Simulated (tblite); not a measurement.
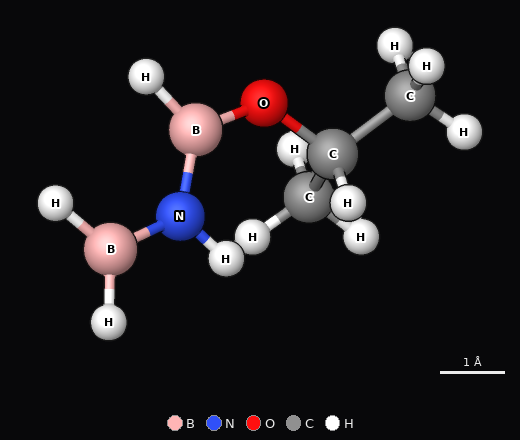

*The starting structure (ball-and-stick view, seen at a tilt).*

Bond lengths as drawn: B–H 1.17 Å, B–N 1.40 to 1.44 Å, B–O 1.34 Å, C–C 1.53 Å, C–H 1.09 to 1.10 Å, C–O 1.42 Å and H–N 1.01 Å.

Molecular dynamics, with input and output: C3H11B2NO (part 1 of 2)

The run: molecular dynamics of C3H11B2NO, SMILES BNBOC(C)C. Method and program: GFN2-xTB Langevin dynamics, gas phase (tblite 0.8.0).

**Log**
```
t/fs     T/K      E/eV
    0.0   508.9   -587.63717
   25.0   401.7   -586.94200
   50.0   414.6   -586.94298
   75.0   338.2   -586.63142
  100.0   473.2   -586.78514
  125.0   577.4   -586.79142
  150.0   443.5   -586.65651
  175.0   502.3   -586.65200
  200.0   623.2   -586.45294
  225.0   637.8   -586.40646
  250.0   567.7   -586.15987
  275.0   700.2   -586.21020
  300.0   613.5   -586.27149
  325.0   607.8   -586.26021
  350.0   539.1   -586.50265
  375.0   628.1   -586.64396
  400.0   578.5   -586.12053
  425.0   641.0   -586.41482
  450.0   685.0   -586.57103
  475.0   533.4   -586.04625
  500.0   672.4   -586.28070
  525.0   779.2   -586.46071
  550.0   504.3   -586.22200
  575.0   512.5   -586.16283
  600.0   415.3   -585.97605
  625.0   606.4   -585.96394
  650.0   749.1   -586.22488
  675.0   648.6   -586.23329
  700.0   739.4   -586.21601
  725.0   641.3   -586.58005
  750.0   439.0   -586.75932
  775.0   603.3   -586.53730
  800.0   562.2   -586.76343
  825.0   502.2   -586.39354
  850.0   540.0   -586.20326
  875.0   556.3   -586.03786
  900.0   486.4   -586.38868
  925.0   494.4   -586.52842
  950.0   345.1   -586.36709
  975.0   494.5   -586.09855
 1000.0   506.2   -586.27697
```

**Trajectory as extended XYZ (Å, eV, eV/Å), 26 of the 41 frames kept, from step=0 to step=40**
```
18
Properties=species:S:1:pos:R:3:forces:R:3 step=0 time_fs=0.0 energy=-587.63717 temperature=508.9
B     3.3484   -0.3149    0.2154   -0.0016  -0.0024  -0.0053
N     1.9697   -0.1136    0.1056   -0.0057   0.0028  -0.0041
B     1.0901    0.5572    1.0239    0.0039  -0.0010  -0.0039
O    -0.2270    0.7037    0.8513    0.0024   0.0064   0.0040
C    -1.0011    0.2234   -0.2334   -0.0018   0.0044   0.0040
C    -1.3480   -1.2501   -0.0175    0.0035   0.0018   0.0074
C    -2.2640    1.0786   -0.3196   -0.0001   0.0017   0.0007
H     3.9129   -0.8848   -0.6410    0.0026   0.0022   0.0060
H     3.9046    0.0873    1.1617    0.0021  -0.0019  -0.0030
H     1.5279   -0.4811   -0.7272   -0.0025   0.0009   0.0049
H     1.5230    1.0305    2.0022   -0.0009   0.0004   0.0033
H    -0.4344    0.3310   -1.1720   -0.0008  -0.0056  -0.0040
H    -0.4415   -1.8438    0.0758    0.0020  -0.0076   0.0010
H    -1.9243   -1.3584    0.8983    0.0003  -0.0030  -0.0007
H    -1.9349   -1.6250   -0.8518   -0.0025  -0.0038  -0.0072
H    -2.8950    0.7377   -1.1361    0.0022   0.0020   0.0006
H    -1.9990    2.1194   -0.4859    0.0005   0.0053   0.0022
H    -2.8163    1.0092    0.6139   -0.0037  -0.0025  -0.0058
18
Properties=species:S:1:pos:R:3:forces:R:3 step=2 time_fs=50.0 energy=-586.94298 temperature=414.6
B     3.2435   -0.4701    0.4446    0.7806   0.8639   0.1213
N     1.8638   -0.3223    0.4406   -0.8096  -0.7685  -1.3498
B     0.9793    0.6245    1.0569    0.3882  -0.0071   1.2449
O    -0.3337    0.7306    0.7872    0.1429   0.1747  -1.1670
C    -1.0041    0.2124   -0.3941    0.6707  -1.6955   0.7556
C    -1.2332   -1.3420   -0.2502   -0.3249   0.9413   0.3162
C    -2.3622    0.9105   -0.5045   -0.0486  -0.3785   1.0756
H     3.7892   -1.2097   -0.3176   -0.2562   0.1888   0.4808
H     3.8212    0.3379    1.1201   -0.0291  -0.6598  -0.2798
H     1.3978   -0.9410   -0.2482    0.2571   0.5400   0.5879
H     1.4752    1.2340    2.0138   -0.8250  -0.3715  -0.9762
H    -0.3815    0.2737   -1.3433   -0.4393   0.7037   1.0407
H    -0.3903   -1.9371    0.1810   -0.6115   0.5827  -1.1757
H    -2.0432   -1.4878    0.4319   -0.4624  -0.0228   0.9203
H    -1.7143   -1.5839   -1.1939    0.8765  -0.8202  -0.2425
H    -2.8028    0.7630   -1.4609   -0.1820  -0.0656  -0.7956
H    -2.1742    1.9549   -0.3318   -0.2082   0.4398   0.0240
H    -3.1190    0.5421    0.2505    1.0807   0.3548  -0.5807
18
Properties=species:S:1:pos:R:3:forces:R:3 step=3 time_fs=75.0 energy=-586.63142 temperature=338.2
B     3.1934   -0.5163    0.7277    1.6232   0.0972   0.9882
N     1.8398   -0.3667    0.5535   -1.2823   0.4541  -0.5750
B     0.8893    0.6112    1.0792    1.9619   0.9220   0.4064
O    -0.3564    0.7580    0.7154   -0.7308  -0.0724  -0.1567
C    -0.9730    0.1489   -0.3626   -0.0862  -1.3285  -1.5287
C    -1.3029   -1.3758   -0.2616    1.7560   1.6985   2.6667
C    -2.3052    0.9320   -0.6440    2.1325  -0.3198  -1.4113
H     3.7872   -1.3426    0.0762   -0.2920   0.5824   0.3851
H     3.7456    0.1493    1.6147   -0.4878  -0.7197  -0.9688
H     1.4664   -0.9068   -0.2254   -0.0724  -0.0223   0.3278
H     1.2876    1.5805    1.6991   -0.1201  -1.0353   0.0524
H    -0.2205    0.0148   -1.2362   -0.9594   1.5699   0.6094
H    -0.4019   -1.9489    0.0720   -1.1411   0.3102  -0.3822
H    -2.1207   -1.4010    0.3889   -0.9056  -0.7979   1.6906
H    -1.7073   -1.6046   -1.1577   -0.5639  -1.2685  -2.9782
H    -2.6909    0.5752   -1.5922    0.0177   0.3193  -0.3402
H    -2.0698    1.9932   -0.6604   -0.1504  -0.0669  -0.1752
H    -3.0589    0.7437    0.0540   -0.6994  -0.3223   1.3898
18
Properties=species:S:1:pos:R:3:forces:R:3 step=5 time_fs=125.0 energy=-586.79142 temperature=577.4
B     3.0649   -0.8123    1.2609    0.5350   0.8537   0.7023
N     1.8403   -0.4318    0.6453    0.3674   0.3701   2.4375
B     0.7400    0.3449    1.2368    1.9987   0.8250   1.0386
O    -0.3590    0.7653    0.6121   -0.0590  -0.7221  -0.3574
C    -0.8641    0.0895   -0.5485    0.2769  -1.7417   0.2157
C    -1.0926   -1.4120   -0.1287   -1.8537   0.5522  -0.9302
C    -2.1249    0.7960   -0.9734   -1.2148   0.4931   1.7194
H     3.9413   -1.4550    0.7728   -0.7281   0.0334  -0.3333
H     3.4475   -0.3400    2.3403   -0.8996  -0.3877  -0.9175
H     1.6718   -0.7617   -0.2525   -0.1335  -0.7009  -1.7820
H     1.0802    0.8178    2.3452   -0.8767  -0.3929  -1.2102
H    -0.0825    0.0000   -1.3427   -0.4654   0.6873   0.1717
H    -0.1185   -1.7748    0.0741    0.4663  -0.7167   0.5655
H    -1.7649   -1.3966    0.7766    0.7557  -0.3884  -1.0444
H    -1.5356   -2.0534   -0.9883    0.4881   1.2096   1.4530
H    -2.8048    0.3002   -1.6631    0.5584  -0.1671  -0.0898
H    -1.8450    1.7692   -1.3180   -0.0496   0.5305  -0.4722
H    -2.7470    0.9864   -0.0243    0.8340  -0.3374  -1.1664
18
Properties=species:S:1:pos:R:3:forces:R:3 step=6 time_fs=150.0 energy=-586.65651 temperature=443.5
B     3.0146   -0.9077    1.4467   -0.6817  -0.3804   1.4058
N     1.8222   -0.4670    0.8460    0.4886  -0.9440  -2.8486
B     0.7382    0.3568    1.2843    1.5140  -0.4193   0.8014
O    -0.3003    0.6558    0.5507   -0.9189   1.6195   1.2498
C    -0.8189    0.0667   -0.5646   -0.3421  -2.8614   0.3512
C    -1.0691   -1.4604   -0.2015    0.4119   0.0864  -1.9840
C    -2.0934    0.7132   -1.0504    0.4437   2.0753  -1.0925
H     3.8796   -1.4207    0.8541   -0.0201   0.0992  -0.2092
H     3.0374   -0.9640    2.6866    0.0603   0.3697  -1.2535
H     1.7245   -0.6890   -0.2133    0.4508   0.3894   2.0683
H     0.9916    0.7459    2.3566   -0.7459   0.5550   0.1378
H    -0.1079    0.1044   -1.3619    0.7329   0.0094  -0.9177
H    -0.1748   -2.0020    0.2356   -1.1010   0.8258  -0.7285
H    -1.8779   -1.4554    0.4861   -0.5109  -0.2722   0.6744
H    -1.4338   -1.9351   -1.1736    0.6426   0.1839   1.3520
H    -2.5254    0.1615   -1.9243    0.8173   0.8882   0.4043
H    -1.7343    1.8299   -1.2471   -1.1953  -2.1208  -0.2355
H    -2.9135    0.7872   -0.3666   -0.0461  -0.1038   0.8245
18
Properties=species:S:1:pos:R:3:forces:R:3 step=8 time_fs=200.0 energy=-586.45294 temperature=623.2
B     2.6562   -1.2266    1.6860   -1.8488   2.7970   0.8928
N     1.7414   -0.4282    0.9372   -0.8818  -0.6266  -0.7727
B     0.6993    0.5269    1.3145    0.5669  -0.6646   0.5293
O    -0.3810    0.6803    0.5839   -1.8184  -1.0293  -2.0233
C    -0.7923   -0.0911   -0.6271    2.5368  -1.5558   0.5529
C    -0.8360   -1.6658   -0.4569   -1.8377   1.1785   0.6520
C    -1.9921    0.4604   -1.2586   -1.8426  -2.0953  -0.6337
H     3.3421   -1.7606    1.0351    1.7814  -1.9158  -1.1817
H     2.7706   -1.0109    2.8553   -0.1168  -0.2412  -0.5533
H     1.5350   -0.7358   -0.0718    0.8952   0.5693   1.8835
H     0.6151    1.1654    2.3111    0.5467  -0.1969  -0.2408
H    -0.0050    0.0104   -1.3970    0.3202   0.4716   0.3310
H    -0.3672   -1.8818    0.4403    1.1426  -0.3846   1.9767
H    -1.8739   -2.0286   -0.2582    0.6105   0.3248  -0.7790
H    -0.3068   -2.2486   -1.1818   -0.2201   0.1312  -0.8221
H    -2.1287   -0.0692   -2.2419   -0.1243   0.4783   0.9248
H    -1.7968    1.4426   -1.4294    0.1736   2.9220  -0.6601
H    -2.8976    0.3756   -0.6537    0.1166  -0.1626  -0.0763
18
Properties=species:S:1:pos:R:3:forces:R:3 step=10 time_fs=250.0 energy=-586.15987 temperature=567.7
B     2.4729   -1.1253    1.8341   -1.4102   1.7629  -0.8939
N     1.7112   -0.3228    0.9192    0.4503  -1.0196  -1.8747
B     0.5704    0.4557    1.3184    0.2599  -0.3362  -0.3529
O    -0.5663    0.5715    0.6117    1.4617  -0.9673  -1.7213
C    -0.5456   -0.1385   -0.6780   -2.3411   0.6838  -0.0719
C    -0.6300   -1.6723   -0.4955    0.1343  -1.8601   0.0747
C    -1.9291    0.4565   -1.3895    2.1079   0.4057   1.4927
H     3.1764   -1.9271    1.3979    0.2923  -0.2568   0.1928
H     2.1793   -0.7493    2.9153    0.6403  -0.7197   0.0334
H     1.7461   -0.4612   -0.1565    0.3790  -0.0886   2.3912
H     0.7251    0.9334    2.3264   -0.4839   0.7752   1.1484
H     0.3795   -0.0649   -1.3180   -0.9602   1.1141   0.5821
H    -0.9309   -2.1127    0.5017    0.6044   1.1723  -0.6877
H    -1.4160   -2.0680   -1.1344   -0.0567   0.0743  -0.3371
H     0.3221   -2.2540   -0.8201   -1.3415   1.2401   0.6501
H    -2.1928   -0.1788   -2.1648   -0.4826  -1.2655  -1.3393
H    -1.9004    1.4801   -1.8323    0.6143  -0.7160   0.7487
H    -2.6910    0.4411   -0.6143    0.1318   0.0015  -0.0352
18
Properties=species:S:1:pos:R:3:forces:R:3 step=11 time_fs=275.0 energy=-586.21020 temperature=700.2
B     2.6935   -1.0599    1.8816    1.0690   0.1901  -1.7545
N     1.8008   -0.3556    1.0002   -0.6077   0.0007   6.1976
B     0.5662    0.3368    1.4625    1.2047  -1.1461  -1.5968
O    -0.4569    0.4357    0.6183    0.8731   0.5304   0.5117
C    -0.4935   -0.1452   -0.6353   -2.5783   1.0893  -1.2082
C    -0.4984   -1.6576   -0.5465    1.5371  -0.4293   1.9858
C    -1.8941    0.4518   -1.2106    3.2609   0.4549  -2.6484
H     3.7308   -1.5360    1.2929   -1.3974   0.4380   0.8439
H     2.6241   -1.1597    3.0755   -0.3011   0.2402  -0.8697
H     1.8465   -0.3468    0.0648    0.7601  -0.2983  -3.7594
H     0.4316    0.7974    2.4690   -0.0516   0.5083   1.4213
H     0.2982    0.1169   -1.4255   -0.6897   0.3041   1.2640
H    -0.7642   -2.0263    0.4785   -0.1380   0.5161  -0.8612
H    -1.0606   -2.1557   -1.2608   -1.3097  -0.5909  -1.2195
H     0.5289   -2.0116   -0.6894   -0.0177  -0.0241   0.0428
H    -1.9597   -0.2167   -2.0785   -1.0445   0.5132   0.0123
H    -1.7139    1.5203   -1.6092    0.0864  -1.5441   0.4861
H    -2.7581    0.5773   -0.6359   -0.6555  -0.7527   1.1520
18
Properties=species:S:1:pos:R:3:forces:R:3 step=13 time_fs=325.0 energy=-586.26021 temperature=607.8
B     3.0768   -1.0954    1.9857    0.3012   1.0493  -1.0612
N     2.0049   -0.4842    1.2662    1.7411  -1.1544  -0.1695
B     0.7296   -0.0445    1.6028   -1.2507   0.3231  -1.3785
O    -0.1799    0.4011    0.6564   -0.8238  -0.6482   1.6521
C    -0.4472   -0.0343   -0.6394    2.5944  -1.1161  -2.2817
C    -0.1788   -1.5988   -0.8372   -0.4153   0.1440  -1.0492
C    -1.8765    0.2062   -1.1326   -0.5384   0.1910   3.3642
H     4.2173   -1.3115    1.5088   -1.6113   0.1071   0.3951
H     2.8157   -1.0854    3.0940    0.2843  -0.4628   0.9558
H     2.0924   -0.4206    0.2849    0.6558   0.0940  -1.2466
H     0.4445   -0.1352    2.6833   -0.6749   0.4518   1.4034
H     0.3290    0.5395   -1.2388   -0.6195  -0.6228  -0.3230
H    -0.8663   -2.2378   -0.2600    0.4878   0.6032   0.2608
H    -0.3937   -1.9112   -1.8834   -0.0630   0.6664   0.3561
H     0.8579   -1.9193   -0.7250   -0.1778   0.2798   0.5910
H    -2.2703   -0.1874   -2.0708    0.6868  -0.2649   0.5484
H    -2.1457    1.2582   -1.0537    0.1952   0.1310  -0.2708
H    -2.3113   -0.2343   -0.1643   -0.7718   0.2285  -1.7464
18
Properties=species:S:1:pos:R:3:forces:R:3 step=14 time_fs=350.0 energy=-586.50265 temperature=539.1
B     3.0289   -1.1550    2.1886    1.4557  -0.6178  -2.2890
N     2.1334   -0.5867    1.2766    1.7473  -0.4534  -1.5192
B     0.8427   -0.0533    1.5168    0.2149   0.2663  -0.8547
O    -0.0338    0.2263    0.5605   -0.1251   1.1903   4.0217
C    -0.3113   -0.0772   -0.6919    1.0838  -2.1006  -2.2459
C     0.0495   -1.5973   -0.9426   -0.5893  -0.4618   0.7178
C    -1.7588    0.1696   -0.9344    0.1488   2.5519   1.6134
H     4.0581   -1.7292    1.7185   -1.2338   0.7479   0.7099
H     2.7989   -1.0415    3.2649   -0.2478  -0.0814   1.8207
H     2.4982   -0.5751    0.2940   -0.7783  -0.1465   1.0526
H     0.6703    0.2454    2.6029   -0.6556   0.2748   0.7525
H     0.2353    0.6225   -1.3342    0.5793  -0.3138  -0.5736
H    -0.8111   -2.3142   -0.7111    1.1354   1.1998   0.2865
H     0.2547   -1.7976   -1.9426    0.1041   0.0591  -2.1065
H     0.9959   -1.9338   -0.4652   -0.9849   0.4441   0.3669
H    -2.0590   -0.0202   -1.8819   -0.8246  -0.9135  -2.7997
H    -1.9681    1.2615   -0.7687    0.1471  -0.7982   0.0766
H    -2.2809   -0.3739   -0.2138   -1.1768  -0.8469   0.9700
18
Properties=species:S:1:pos:R:3:forces:R:3 step=16 time_fs=400.0 energy=-586.12053 temperature=578.5
B     3.0018   -1.4316    2.4223   -1.8651   1.9759  -2.2652
N     2.3122   -0.7885    1.3324   -0.0285  -0.6409   1.3319
B     1.1351    0.0323    1.4861   -0.9878  -0.7238  -2.6925
O     0.1554    0.3000    0.5223    0.8555  -0.0947   1.9105
C    -0.1658   -0.0993   -0.7660   -0.7434   1.8241  -0.6792
C     0.0825   -1.4850   -1.1442    1.9685  -2.6436  -0.5257
C    -1.6717    0.2174   -1.0900    0.6164  -1.7982  -2.6011
H     3.8878   -1.9740    2.1096    2.2240  -1.6788  -0.3569
H     2.5759   -1.1867    3.3963   -0.5550   0.2715   2.4444
H     2.6132   -1.2235    0.4860   -0.1916   0.4950  -0.8775
H     0.8411    0.4289    2.5036   -0.0243   0.5199   0.8825
H     0.4475    0.4622   -1.4993   -0.1621   0.7126   0.4282
H    -0.7847   -2.0968   -0.9751   -0.5507  -0.2775  -0.8642
H     0.5895   -1.5070   -2.1708   -1.2900  -0.5132   1.2123
H     0.7866   -1.9923   -0.4700    0.3264   0.3707  -0.0459
H    -1.7026    0.1290   -2.3018   -0.3274  -0.2738   2.6490
H    -1.8706    1.2280   -0.9466   -0.5146   1.4770   0.7530
H    -2.4345   -0.4740   -0.6007    1.2495   0.9979  -0.7036
18
Properties=species:S:1:pos:R:3:forces:R:3 step=18 time_fs=450.0 energy=-586.57103 temperature=685.0
B     2.9606   -1.4473    2.3815   -0.4291  -0.7344   0.8042
N     1.9731   -1.1079    1.4294    1.6120   0.0024   2.2937
B     1.0219   -0.0983    1.5095   -1.0355   0.3116   0.4023
O     0.2159    0.3740    0.5840   -0.3131  -0.3490  -2.3579
C    -0.0158   -0.0380   -0.7827   -0.4546  -0.3730  -0.8376
C     0.1673   -1.5870   -1.1023    0.7608   2.1387   0.3341
C    -1.5345    0.3127   -1.0058    0.9708   0.5275   3.4987
H     3.8777   -2.1897    2.2047   -0.3848   0.3445  -0.4806
H     2.7134   -1.2599    3.5229    0.1962   0.5367  -0.2143
H     1.9976   -1.6453    0.6413    0.3782  -1.1749  -2.5930
H     0.6864    0.3201    2.5142    0.2721   0.5804   1.1125
H     0.6544    0.4933   -1.5339   -0.6009  -0.1258   1.0430
H    -0.3190   -2.1449   -0.3765   -1.4672  -0.9902   1.0872
H    -0.1219   -1.8241   -2.0976   -0.5994   0.0542  -0.5915
H     1.1794   -1.9097   -1.0134    1.0470   0.1745  -0.1763
H    -1.9565   -0.1771   -1.8126   -0.5987  -0.3758  -1.6488
H    -1.7383    1.4043   -0.8973    0.3446  -0.9049  -0.6430
H    -2.0148   -0.1204   -0.0693    0.3017   0.3576  -1.0328
18
Properties=species:S:1:pos:R:3:forces:R:3 step=19 time_fs=475.0 energy=-586.04625 temperature=533.4
B     2.8728   -1.4501    2.4934    0.8639  -0.6226  -1.4006
N     1.8569   -1.1857    1.4886    2.2439  -2.1371  -0.3788
B     0.9152   -0.1444    1.5271    0.7041   0.3459   0.2168
O     0.2534    0.3594    0.5310   -1.8066   0.3088  -2.3957
C    -0.1566   -0.0726   -0.7818    1.6896  -0.3332  -0.6857
C     0.0724   -1.5452   -1.0831    0.4423   0.8949  -0.0152
C    -1.5462    0.3795   -1.0778    2.9461   1.6722  -1.6029
H     3.6989   -2.3700    2.4106   -1.1697   0.3677  -0.4348
H     3.3285   -0.7168    3.2797   -0.9635   0.4643   0.2538
H     1.9612   -1.7366    0.5594   -0.3347   0.9435   2.2592
H     0.8440    0.5522    2.4356   -0.0025   0.1886   0.8962
H     0.4012    0.4767   -1.5980    0.3930  -0.1111   1.0282
H    -0.2336   -2.1149   -0.2614   -0.6148  -1.0380   1.0219
H    -0.4195   -1.8309   -1.9829   -0.5397  -0.1972  -0.5233
H     1.1156   -1.6719   -1.2384    0.9665  -0.4060  -0.1698
H    -1.7641    0.1531   -2.0985   -0.1736   0.6090  -0.6343
H    -1.4131    1.3742   -0.7374   -0.6763   1.7162  -0.7999
H    -2.2539    0.0436   -0.5068   -3.9678  -2.6659   3.3650
18
Properties=species:S:1:pos:R:3:forces:R:3 step=21 time_fs=525.0 energy=-586.46071 temperature=779.2
B     2.7260   -1.3660    2.6766   -0.2714  -1.0576  -0.3641
N     1.8809   -1.1541    1.5393    0.6901  -2.5558  -0.0773
B     1.1043    0.0171    1.3589   -0.0837   0.7457   0.3355
O     0.3940    0.3633    0.3061   -0.5176   1.3484   0.3451
C    -0.0301    0.0000   -0.9522   -0.9887  -2.5657  -0.2897
C    -0.4259   -1.5542   -0.9638    1.7195   0.2740   0.6617
C    -1.3014    0.7802   -1.4077   -0.8422  -0.1937   0.9364
H     3.4726   -2.3631    2.6892   -0.7754   1.1208  -0.0091
H     2.5499   -0.6988    3.6496    0.3777  -0.1692  -0.5901
H     1.7865   -1.9983    0.8467    0.4063   2.2015   1.3774
H     1.1450    0.8566    2.2458   -0.0724  -0.6112  -0.6761
H     0.8308    0.1025   -1.6600   -0.6681   0.2591   0.1641
H    -1.1183   -1.8175   -0.1040    1.0525   0.3709  -1.1027
H    -0.8971   -1.7403   -1.9167   -0.0874  -0.3303  -0.0103
H     0.5895   -2.1399   -0.9048   -2.0826   0.7233   0.0124
H    -1.3876    0.6717   -2.5309   -0.2013   0.3787   1.5411
H    -1.1772    1.8045   -1.0374    0.0531  -0.0209  -0.7578
H    -2.3080    0.4652   -0.8263    2.2916   0.0820  -1.4964
```

Timing: the tblite run behind this (18 atoms in its input) took 31 s on one thread of Intel Xeon at 2.5 GHz, with a peak memory of 0.18 GiB. The host was shared with other jobs, which can slow a run.
